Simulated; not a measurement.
# An extra electron or hole in a frame of ionic liquid ethylpyridinium triflate with water from 350 K (113 atoms), part 2 of 5

Aim: add and remove one electron in a frame of ionic liquid ethylpyridinium triflate with water from 350 K (113 atoms), with atoms held and relaxed, and read trapping energy and localisation.

Kohn-Sham DFT, PBEsol, PAW (set soft_2), plane waves.

The cell: 32 C, 4 N, 46 H, 15 O, 4 S and 12 F. The network of contacts between molecules at the start is that of the classical potential that made the cell. The Brillouin zone is sampled at Γ only, in a cell whose shortest periodic width is 11 Å. The liquid is relaxed first.

So far. Step 2 (Single point at the start): The r.m.s. force at the start is 1.1 eV/Å.

## (3) Relaxation

The atoms are relaxed in the fixed cell, aiming at the force tolerance of the input.

File input.yaml:

```yaml
crystal:
  lattice:
    - [10.77875, 0.0, 0.0]
    - [0.0, 10.77875, 0.0]
    - [0.0, 0.0, 10.77875]
  atoms:
    [... the 113 atom lines of step 2 ...]
kpoints:
  mp_grid: { grid: [1, 1, 1] }
hamiltonian:
  xc: pbesol
scf:
  occupations: { method: fixed }
output:
  forces: true
relax:
  f_tol: 0.06
  max_steps: 150
```

Command:

```bash
$ dft run input.yaml --threads 4 --pin off --max-ram 8192MiB --backend cpu --events-out ev --progress --plain --runs-dir out
```

Numbers of over 12 decimals in the logs are rounded to 6 here.

Output:

```text
[...]
Crystal: 113 atoms, lattice volume = 1252.291 Å³
Basis set: ecut = 420 eV, 24405 PW (Γ), exchange–correlation on 150×150×150 points (8 copies of the dense FFT grid, shifted against one another)
Bands: 309, of which v1, the nominal top of the filled ones, is band 196 counted from 1 (195 counted from 0)
Symmetry: 1 space group operations
[...]
k-points: 1
[...]
SCF iter   1: F=—  HF=-31672.329301 eV  |F-HF|=—  |Δ(HF+E_count)|=         —  Δρ=7.85e-3  dr2=1.10e0  ethr=1.77e-3  ⟨swp⟩=5.0  Hψ=1043  notcnv=0  defer=110
[...]
SCF iter   7: F=-31671.959575 eV  HF=-31671.959576 eV  |F-HF|=1.75e-6  |Δ(HF+E_count)|=   4.09e-5  Δρ=5.23e-5  dr2=3.53e-5  ethr=2.30e-8  ⟨swp⟩=3.0  Hψ=883  notcnv=0
SCF 1 converged in 7 iterations: F = -31671.959575 eV  dr2 = 3.53e-5
[...]
relax step   1: F+E_penalty+E_count = -31671.95957453 eV  Δ(F+E_penalty+E_count) = +0.000e0 eV  max|allowed force component| = 3.717e0 eV/Å  Δτ_max = 0.0000 Å  (7 SCF iters, dr2 threshold 9.00e-5 eV, accepted)
[... from here on, the SCF cycles and remarks between the steps are left out ...]
relax step   2: F+E_penalty+E_count = -31676.20890730 eV  Δ(F+E_penalty+E_count) = -4.249e0 eV  max|allowed force component| = 2.004e0 eV/Å  Δτ_max = 0.1947 Å  (7 SCF iters, dr2 threshold 1.00e-4 eV, accepted)
relax step   3: F+E_penalty+E_count = -31677.37411433 eV  Δ(F+E_penalty+E_count) = -1.165e0 eV  max|allowed force component| = 8.116e-1 eV/Å  Δτ_max = 0.1932 Å  (7 SCF iters, dr2 threshold 1.00e-4 eV, accepted)
relax step   4: F+E_penalty+E_count = -31677.67146640 eV  Δ(F+E_penalty+E_count) = -2.974e-1 eV  max|allowed force component| = 5.633e-1 eV/Å  Δτ_max = 0.1941 Å  (7 SCF iters, dr2 threshold 1.00e-4 eV, accepted)
relax step   5: F+E_penalty+E_count = -31677.84561793 eV  Δ(F+E_penalty+E_count) = -1.742e-1 eV  max|allowed force component| = 3.432e-1 eV/Å  Δτ_max = 0.1913 Å  (7 SCF iters, dr2 threshold 5.20e-5 eV, accepted)
relax step   6: F+E_penalty+E_count = -31677.98302408 eV  Δ(F+E_penalty+E_count) = -1.374e-1 eV  max|allowed force component| = 3.489e-1 eV/Å  Δτ_max = 0.1950 Å  (8 SCF iters, dr2 threshold 4.37e-5 eV, accepted)
relax step   7: F+E_penalty+E_count = -31678.07618599 eV  Δ(F+E_penalty+E_count) = -9.316e-2 eV  max|allowed force component| = 4.517e-1 eV/Å  Δτ_max = 0.1916 Å  (8 SCF iters, dr2 threshold 4.52e-5 eV, accepted)
relax step   8: F+E_penalty+E_count = -31678.16030516 eV  Δ(F+E_penalty+E_count) = -8.412e-2 eV  max|allowed force component| = 4.950e-1 eV/Å  Δτ_max = 0.1274 Å  (6 SCF iters, dr2 threshold 1.00e-4 eV, accepted)
relax step   9: F+E_penalty+E_count = -31678.20909971 eV  Δ(F+E_penalty+E_count) = -4.879e-2 eV  max|allowed force component| = 1.131e0 eV/Å  Δτ_max = 0.1937 Å  (7 SCF iters, dr2 threshold 1.00e-4 eV, accepted)
relax step  10: F+E_penalty+E_count = -31678.30067822 eV  Δ(F+E_penalty+E_count) = -9.158e-2 eV  max|allowed force component| = 3.830e-1 eV/Å  Δτ_max = 0.2000 Å  (6 SCF iters, dr2 threshold 1.00e-4 eV, accepted)
relax step  11: F+E_penalty+E_count = -31678.35518234 eV  Δ(F+E_penalty+E_count) = -5.450e-2 eV  max|allowed force component| = 3.726e-1 eV/Å  Δτ_max = 0.1872 Å  (8 SCF iters, dr2 threshold 1.68e-5 eV, accepted)
relax step  12: F+E_penalty+E_count = -31678.38713176 eV  Δ(F+E_penalty+E_count) = -3.195e-2 eV  max|allowed force component| = 4.816e-1 eV/Å  Δτ_max = 0.1022 Å  (7 SCF iters, dr2 threshold 1.59e-5 eV, accepted)
relax step  13: F+E_penalty+E_count = -31678.40699418 eV  Δ(F+E_penalty+E_count) = -1.986e-2 eV  max|allowed force component| = 7.815e-1 eV/Å  Δτ_max = 0.1305 Å  (6 SCF iters, dr2 threshold 1.00e-4 eV, accepted)
relax step  14: F+E_penalty+E_count = -31678.43691171 eV  Δ(F+E_penalty+E_count) = -2.992e-2 eV  max|allowed force component| = 6.703e-1 eV/Å  Δτ_max = 0.0863 Å  (6 SCF iters, dr2 threshold 1.00e-4 eV, accepted)
relax step  15: F+E_penalty+E_count = -31678.47260830 eV  Δ(F+E_penalty+E_count) = -3.570e-2 eV  max|allowed force component| = 1.966e-1 eV/Å  Δτ_max = 0.1570 Å  (6 SCF iters, dr2 threshold 1.00e-4 eV, accepted)
relax step  16: F+E_penalty+E_count = -31678.48847914 eV  Δ(F+E_penalty+E_count) = -1.587e-2 eV  max|allowed force component| = 3.584e-1 eV/Å  Δτ_max = 0.1711 Å  (10 SCF iters, accepted)
relax step  17: F+E_penalty+E_count = -31678.50462323 eV  Δ(F+E_penalty+E_count) = -1.614e-2 eV  max|allowed force component| = 3.196e-1 eV/Å  Δτ_max = 0.0703 Å  (7 SCF iters, dr2 threshold 1.11e-5 eV, accepted)
relax step  18: F+E_penalty+E_count = -31678.53647790 eV  Δ(F+E_penalty+E_count) = -3.185e-2 eV  max|allowed force component| = 1.912e-1 eV/Å  Δτ_max = 0.1953 Å  (6 SCF iters, dr2 threshold 8.12e-5 eV, accepted)
relax step  19: F+E_penalty+E_count = -31678.55909942 eV  Δ(F+E_penalty+E_count) = -2.262e-2 eV  max|allowed force component| = 2.482e-1 eV/Å  Δτ_max = 0.1982 Å  (7 SCF iters, dr2 threshold 1.31e-5 eV, accepted)
relax step  20: F+E_penalty+E_count = -31678.57824797 eV  Δ(F+E_penalty+E_count) = -1.915e-2 eV  max|allowed force component| = 3.062e-1 eV/Å  Δτ_max = 0.1960 Å  (7 SCF iters, dr2 threshold 2.21e-5 eV, accepted)
relax step  21: F+E_penalty+E_count = -31678.59312687 eV  Δ(F+E_penalty+E_count) = -1.488e-2 eV  max|allowed force component| = 3.019e-1 eV/Å  Δτ_max = 0.1525 Å  (6 SCF iters, dr2 threshold 9.37e-5 eV, accepted)
relax step  22: F+E_penalty+E_count = -31678.60602882 eV  Δ(F+E_penalty+E_count) = -1.290e-2 eV  max|allowed force component| = 2.267e-1 eV/Å  Δτ_max = 0.1496 Å  (6 SCF iters, dr2 threshold 8.86e-5 eV, accepted)
relax step  23: F+E_penalty+E_count = -31678.61730620 eV  Δ(F+E_penalty+E_count) = -1.128e-2 eV  max|allowed force component| = 2.617e-1 eV/Å  Δτ_max = 0.1102 Å  (7 SCF iters, dr2 threshold 2.90e-5 eV, accepted)
relax step  24: F+E_penalty+E_count = -31678.62756345 eV  Δ(F+E_penalty+E_count) = -1.026e-2 eV  max|allowed force component| = 2.383e-1 eV/Å  Δτ_max = 0.1412 Å  (7 SCF iters, dr2 threshold 3.86e-5 eV, accepted)
relax step  25: F+E_penalty+E_count = -31678.63440867 eV  Δ(F+E_penalty+E_count) = -6.845e-3 eV  max|allowed force component| = 3.963e-1 eV/Å  Δτ_max = 0.1946 Å  (7 SCF iters, dr2 threshold 4.71e-5 eV, accepted)
[...]
relax step  28: F+E_penalty+E_count = -31678.64796413 eV  Δ(F+E_penalty+E_count) = -2.189e-3 eV  max|allowed force component| = 1.364e-1 eV/Å  Δτ_max = 0.0741 Å  (10 SCF iters, accepted)
relax step  29: F+E_penalty+E_count = -31678.65186926 eV  Δ(F+E_penalty+E_count) = -3.905e-3 eV  max|allowed force component| = 1.518e-1 eV/Å  Δτ_max = 0.0489 Å  (9 SCF iters, accepted)
[...]
relax step  31: F+E_penalty+E_count = -31678.65552977 eV  Δ(F+E_penalty+E_count) = -4.246e-4 eV  max|allowed force component| = 3.135e-1 eV/Å  Δτ_max = 0.1978 Å  (11 SCF iters, accepted)
[...]
relax step  34: F+E_penalty+E_count = -31678.68838521 eV  Δ(F+E_penalty+E_count) = -1.378e-2 eV  max|allowed force component| = 2.965e-1 eV/Å  Δτ_max = 0.1920 Å  (10 SCF iters, accepted)
[...]
relax step  39: F+E_penalty+E_count = -31678.73443582 eV  Δ(F+E_penalty+E_count) = -8.467e-3 eV  max|allowed force component| = 1.454e-1 eV/Å  Δτ_max = 0.1222 Å  (9 SCF iters, accepted)
relax step  40: F+E_penalty+E_count = -31678.74044132 eV  Δ(F+E_penalty+E_count) = -6.005e-3 eV  max|allowed force component| = 1.733e-1 eV/Å  Δτ_max = 0.0825 Å  (7 SCF iters, dr2 threshold 4.83e-6 eV, accepted)
relax step  41: F+E_penalty+E_count = -31678.74842976 eV  Δ(F+E_penalty+E_count) = -7.988e-3 eV  max|allowed force component| = 1.682e-1 eV/Å  Δτ_max = 0.1024 Å  (6 SCF iters, dr2 threshold 3.00e-5 eV, accepted)
relax step  42: F+E_penalty+E_count = -31678.75644319 eV  Δ(F+E_penalty+E_count) = -8.013e-3 eV  max|allowed force component| = 2.423e-1 eV/Å  Δτ_max = 0.1948 Å  (7 SCF iters, dr2 threshold 2.67e-5 eV, accepted)
relax step  43: F+E_penalty+E_count = -31678.76125422 eV  Δ(F+E_penalty+E_count) = -4.811e-3 eV  max|allowed force component| = 2.502e-1 eV/Å  Δτ_max = 0.1107 Å  (5 SCF iters, dr2 threshold 5.53e-5 eV, accepted)
relax step  44: F+E_penalty+E_count = -31678.76679901 eV  Δ(F+E_penalty+E_count) = -5.545e-3 eV  max|allowed force component| = 2.374e-1 eV/Å  Δτ_max = 0.1168 Å  (5 SCF iters, dr2 threshold 6.26e-5 eV, accepted)
relax step  45: F+E_penalty+E_count = -31678.77191356 eV  Δ(F+E_penalty+E_count) = -5.115e-3 eV  max|allowed force component| = 1.830e-1 eV/Å  Δτ_max = 0.1085 Å  (5 SCF iters, dr2 threshold 5.08e-5 eV, accepted)
relax step  46: F+E_penalty+E_count = -31678.77635874 eV  Δ(F+E_penalty+E_count) = -4.445e-3 eV  max|allowed force component| = 1.107e-1 eV/Å  Δτ_max = 0.1689 Å  (6 SCF iters, dr2 threshold 1.99e-5 eV, accepted)
relax step  47: F+E_penalty+E_count = -31678.77853221 eV  Δ(F+E_penalty+E_count) = -2.173e-3 eV  max|allowed force component| = 5.808e-2 eV/Å  Δτ_max = 0.1147 Å  (7 SCF iters, dr2 threshold 4.48e-6 eV, accepted)
relax step  48: F+E_penalty+E_count = -31678.77853230 eV  Δ(F+E_penalty+E_count) = -8.738e-8 eV  max|allowed force component| = 5.800e-2 eV/Å  Δτ_max = 0.0000 Å  (3 SCF iters, accepted)
SCF converged after 3 iterations
Free energy (F): -31678.778532 eV
[...]
Internal energy: -31678.778532 eV  (E = F + TS)
E sigma→0 (E₀):  -31678.778532 eV
Fermi energy:    -0.190599 eV
[...]
--- Forces (eV/Å), atoms counted from 1 ---
  atom   1  C      0.00338230    -0.00284983    -0.00091150
  atom   2  C     -0.00063892    -0.00031593     0.00313882
  atom   3  N     -0.00086398    -0.00060256    -0.00565807
  atom   4  C      0.00257586    -0.00310062     0.00367394
  atom   5  C      0.00262080     0.00890450     0.01250069
  atom   6  C     -0.00662664    -0.01008080    -0.02842629
  atom   7  C      0.00088607     0.00149067     0.00370278
  atom   8  C     -0.00049021     0.00750881     0.01444463
  atom   9  H     -0.00012259     0.00111252    -0.00057315
  atom  10  H     -0.00093805    -0.00111938    -0.00177856
  atom  11  H     -0.00141909     0.00093111    -0.00056269
  atom  12  H     -0.00081437     0.00081349     0.00052170
  atom  13  H      0.00023349    -0.00063428     0.00122590
  atom  14  H     -0.00381135    -0.00077660    -0.00327950
[...]
atom 112  H      0.01141522     0.03696545    -0.02152050
  atom 113  H      0.00111553    -0.00836800     0.00255447
  max |Σ_I F_I| component: 4.13e-5 eV/Å
--- Relaxed structure (48 steps of the walk, 48 accepted, 0 SCFs on fresh bases) ---
  F+E_penalty+E_count = -31678.77853230 eV   max|allowed force component| = 5.800e-2 eV/Å
  atoms:
    - { symbol: C, position: [0.865969, 0.046561, 0.815813] }
    - { symbol: C, position: [0.921235, 1.016485, 0.941336] }
    - { symbol: N, position: [0.844226, 0.925554, 0.0094328] }
    - { symbol: C, position: [0.894003, 0.816538, 0.044651] }
[...]
- { symbol: H, position: [0.223600, 0.585861, 0.598837] }
```

Run time: 6.5 min. Hardware: 4 threads of Arm Neoverse V1, shared host; peak memory 1.4 GiB.

The relaxation converged after 48 steps, 6.82 eV below its start, with a largest force component of 0.058 eV/Å.

## (4) Single point at the relaxed geometry

The electronic structure is read at the final geometry, in a run of its own.

File input.yaml:

```yaml
crystal:
  lattice:
    - [10.77875, 0.0, 0.0]
    - [0.0, 10.77875, 0.0]
    - [0.0, 0.0, 10.77875]
  atoms:
    - { symbol: C, position: [0.86597, 0.04656, 0.81581] }
    - { symbol: C, position: [0.92124, 0.01648, 0.94134] }
    - { symbol: "N", position: [0.84423, 0.92555, 0.00943] }
    - { symbol: C, position: [0.894, 0.81654, 0.04465] }
    - { symbol: C, position: [0.82262, 0.72979, 0.10668] }
    - { symbol: C, position: [0.69882, 0.75584, 0.13137] }
    [... 101 atom lines left out ...]
    - { symbol: O, position: [0.47168, 0.40395, 0.55663] }
    - { symbol: H, position: [0.40205, 0.46518, 0.55618] }
    - { symbol: H, position: [0.4591, 0.35329, 0.63156] }
    - { symbol: O, position: [0.28419, 0.56675, 0.53261] }
    - { symbol: H, position: [0.30885, 0.64688, 0.49569] }
    - { symbol: H, position: [0.2236, 0.58586, 0.59884] }
kpoints:
  mp_grid: { grid: [1, 1, 1] }
hamiltonian:
  xc: pbesol
scf:
  occupations: { method: fixed }
output:
  forces: true
  stress: true
  populations: true
  dos:
    method: { smearing: { sigma: 0.15 } }
    de: 0.1
    projected: { site_lists: { C: [C], F: [F], H: [H], "N": ["N"], O: [O] } }
  eigenvalues: true
  write_density: true
  write_potential: true
  volumetric_format: npy
```

Output:

```text
[...]
Crystal: 113 atoms, lattice volume = 1252.291 Å³
Basis set: ecut = 420 eV, 24405 PW (Γ), exchange–correlation on 150×150×150 points (8 copies of the dense FFT grid, shifted against one another)
Bands: 309, of which v1, the nominal top of the filled ones, is band 196 counted from 1 (195 counted from 0)
Symmetry: 1 space group operations
[...]
k-points: 1
[...]
SCF iter   1: F=—  HF=-31679.056015 eV  |F-HF|=—  |Δ(HF+E_count)|=         —  Δρ=7.11e-3  dr2=8.58e-1  ethr=1.77e-3  ⟨swp⟩=5.0  Hψ=1153  notcnv=0  defer=111
[...]
SCF iter  10: F=-31678.778537 eV  HF=-31678.778537 eV  |F-HF|=1.22e-8  |Δ(HF+E_count)|=   3.69e-7  Δρ=2.68e-6  dr2=8.47e-8  ethr=2.55e-11  ⟨swp⟩=23.0  Hψ=3005  notcnv=0
SCF 1 converged in 10 iterations: F = -31678.778537 eV  dr2 = 8.47e-8
[...]
WARN: The input density's exchange-correlation potential varies sharply where the density is thin. Do not read a vacuum level from v_tot or v_xc, or from such a field of the output density. On a cell that repeats whose density bears no net charge and no dipole along the vacuum's axis use v_es (v_loc + v_h of the components); [...]
SCF converged after 10 iterations
Free energy (F): -31678.778537 eV
[...]
Internal energy: -31678.778537 eV  (E = F + TS)
E sigma→0 (E₀):  -31678.778537 eV
Fermi energy:    -0.190684 eV
[...]
--- Forces (eV/Å), atoms counted from 1 ---
  atom   1  C      0.00315899    -0.00216135     0.00196315
  atom   2  C     -0.00208267     0.00040114     0.00019401
  atom   3  N     -0.00575109     0.00238164    -0.00482290
  atom   4  C      0.00505897    -0.00542760     0.00363772
  atom   5  C      0.00433420     0.00683863     0.01318090
  atom   6  C     -0.00566876    -0.00792358    -0.02964514
  atom   7  C      0.00155520     0.00090021     0.00345029
  atom   8  C      0.00330850     0.00579637     0.01379453
  atom   9  H     -0.00015345     0.00126596    -0.00076675
  atom  10  H     -0.00111846    -0.00188281    -0.00245673
  atom  11  H     -0.00017862     0.00040625    -0.00090915
  atom  12  H     -0.00041229     0.00110985     0.00104331
  atom  13  H      0.00054727    -0.00062829     0.00145144
  atom  14  H     -0.00532664    -0.00072516    -0.00266445
[...]
atom 112  H      0.01082284     0.03507657    -0.02069410
  atom 113  H      0.00119828    -0.00840606     0.00242730
  max |Σ_I F_I| component: 1.23e-4 eV/Å
--- Stress (GPa, compression-positive) ---
        0.402512      -0.100396       0.013212
       -0.100395       0.449849       0.049258
        0.013210       0.049259       0.339936
  P = ⅓ Tr σ = 0.3974 GPa (3.974 kbar)
--- Band table (eV) ---
[...]
--- Löwdin populations: 113 sites ---
  site symbol       q [e]
     0      C      4.4744
     1      C      4.1765
     2      N      4.8909
[...]
112      H      0.6156
  spilling = 0.014548 (of n_electrons = 392.000000)
```

Elapsed: 21 s, on 4 threads; peak memory 1.4 GiB.

The program notes that the exchange-correlation potential is rough where the density is thin.

The run gave:

```
free energy                                      : -31678.7785 eV
free energy per atom                             : -280.3432 eV/atom
SCF cycles                                       : 10
pressure                                         : 0.3974 GPa
r.m.s. force component                           : 0.00997 eV/Å
longest force                                    : 0.06236 eV/Å
Fermi energy                                     : -0.1907 eV
gap (highest filled to lowest empty level) : 2.949 eV
spilling of the projection                       : 0.01455
```

Löwdin charges by element and coordination (they lack the spilled electrons, 0.050 e an atom on average):

```tsv
element	coordination	atoms	mean charge (e)	spread	least	most
C	all	32	-0.0326	0.292	-0.480	0.643
C	3	20	-0.0494	0.0577	-0.116	0.0285
C	4	12	-0.0045	0.470	-0.480	0.643
F	all	12	-0.216	0.0061	-0.226	-0.207
H	all	46	0.243	0.0559	0.177	0.393
N	all	4	0.110	0.003	0.106	0.114
O	all	15	-0.760	0.0196	-0.779	-0.704
O	1	12	-0.769	0.0058	-0.779	-0.760
O	2	3	-0.727	0.0198	-0.752	-0.704
S	all	4	2.28	0.0041	2.27	2.28
```

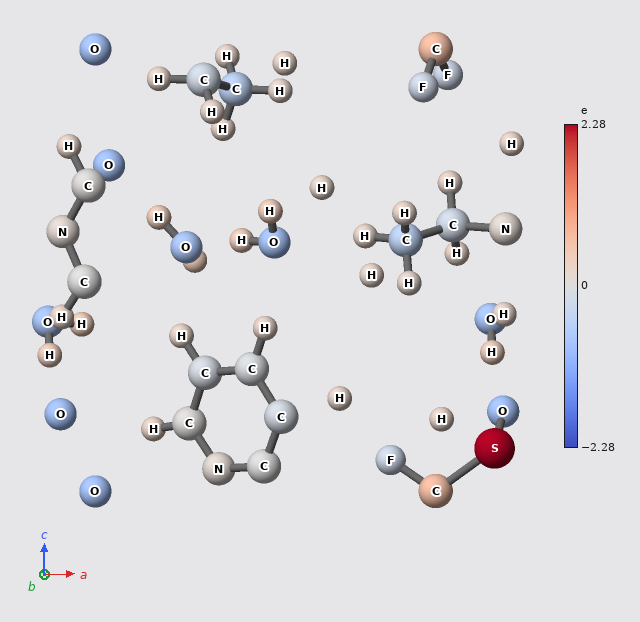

Atoms coloured by Löwdin charge. Drawn is a slice 4 Å thick, seen along the normal of the ac plane. Bonds to atoms that aren't drawn are left out.

States in the cell by windows of 1 eV, zero at the Fermi level; the larger projections on atomic orbitals stand beside the total:

```tsv
from (eV)	to (eV)	total	C p	O p	F p	H s	N p	C s
-18	-17	2.0	0.0	0.1	0.0	0.5	0.0	0.0
-17	-16	0.0	0.0	0.0	0.0	0.0	0.0	0.0
-16	-15	7.0	1.5	0.0	0.0	0.6	0.4	4.1
-15	-14	3.9	0.5	0.0	0.0	0.4	0.6	2.3
-14	-13	9.4	1.0	0.0	0.0	1.3	1.5	5.4
-13	-12	6.6	0.6	0.0	1.0	0.7	0.4	2.7
-12	-11	6.5	0.8	0.1	1.8	0.2	0.3	1.4
-11	-10	14.7	5.3	0.0	0.0	2.0	2.1	4.8
-10	-9	16.1	4.7	0.5	3.0	1.8	0.8	2.3
-9	-8	15.9	2.8	0.1	11.2	0.1	0.0	0.0
-8	-7	18.7	7.0	3.1	1.1	2.7	0.7	1.2
-7	-6	19.6	8.1	3.3	0.4	3.2	2.2	1.2
-6	-5	46.3	12.6	7.4	13.0	5.2	2.9	1.0
-5	-4	39.9	7.0	6.1	20.2	2.5	0.3	0.1
-4	-3	37.8	17.4	2.6	9.9	6.2	0.7	0.2
-3	-2	30.6	9.3	13.9	0.3	4.8	0.9	0.1
-2	-1	38.4	12.5	20.4	1.2	1.1	1.3	0.4
-1	0	17.7	1.7	14.5	0.7	0.1	0.0	0.3
0	1	1.1	0.0	1.0	0.0	0.0	0.0	0.0
1	2	0.0	0.0	0.0	0.0	0.0	0.0	0.0
2	3	2.3	1.7	0.0	0.0	0.0	0.5	0.0
3	4	10.9	9.1	0.0	0.0	0.1	1.3	0.0
4	5	2.8	2.6	0.0	0.0	0.0	0.0	0.0
```

With fixed occupations the program's Fermi level is the highest filled level; weight inside the gap is the broadening of levels at its edges.

Between -26 and -18 eV lie 52 more states.

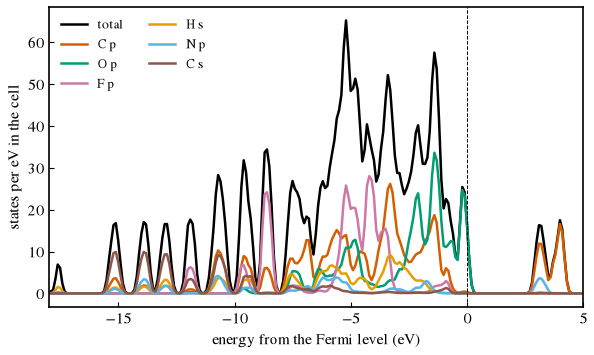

Total and projected density of states, with the broadening of the input.

Not all projections were asked for or kept, so they needn't add up to the total.

The levels nearest the highest filled one (over half full), pooled over k-points and spins:

```tsv
level less the highest filled one (eV)	occupation
-0.575	2
-0.264	2
-0.217	2
-0.191	2
-0.0766	2
0	2
2.95	0
3.11	0
3.17	0
3.35	0
3.72	0
3.95	0
```

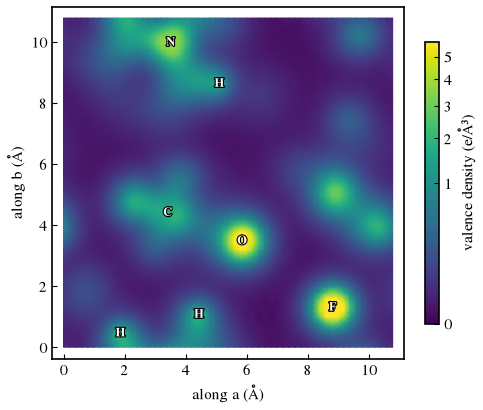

Valence density in the ab plane at fractional z = 0.001, with atoms of N and H and O and C and F within 0.2 Å of it. It is the smooth field of the valence electrons, not physical close to the nuclei. The map starts off the cell's origin, so that atoms lie inside it. The colour scale is stretched toward low values.

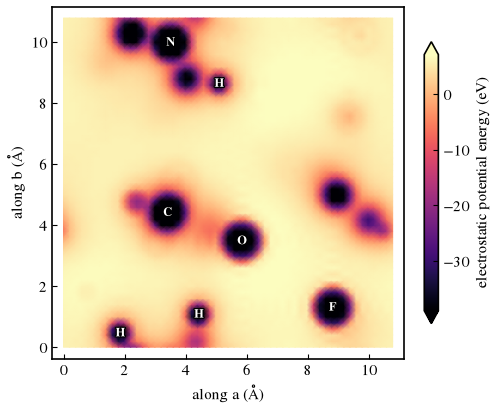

Electrostatic potential energy in the ab plane at fractional z = 0.001, with atoms of N and H and O and C and F within 0.2 Å of it. With pseudopotentials it is smooth inside the atoms' cores, unlike the true potential. The map starts off the cell's origin, so that atoms lie inside it.

Filled and empty levels are parted by 2.95 eV (at Γ alone); a semilocal functional tends to put such gaps too low. In a disordered cell it changes from sample to sample and from frame to frame. Mean Löwdin charges: C -0.03, F -0.22, H +0.24, N +0.11, O -0.76, S +2.28 e (they miss 1.5 % of the electrons, so they add up to more than the cell's charge). The largest share in the top eV of filled states is O p (84 % of the projected weight), and in the lowest eV of empty states C p (82 % of the projected weight).

(Continued in part 3 of 5.)

[Logs are printed without paths, hosts, clocks, repeated set-up lines and the standing remarks that a program may print on its own settings, such as how far it seeks lower states.]

[Hosts, paths, dates, database ids (printed as entryN), source tags and the programs' standing remarks are cut or masked in the printed files.]
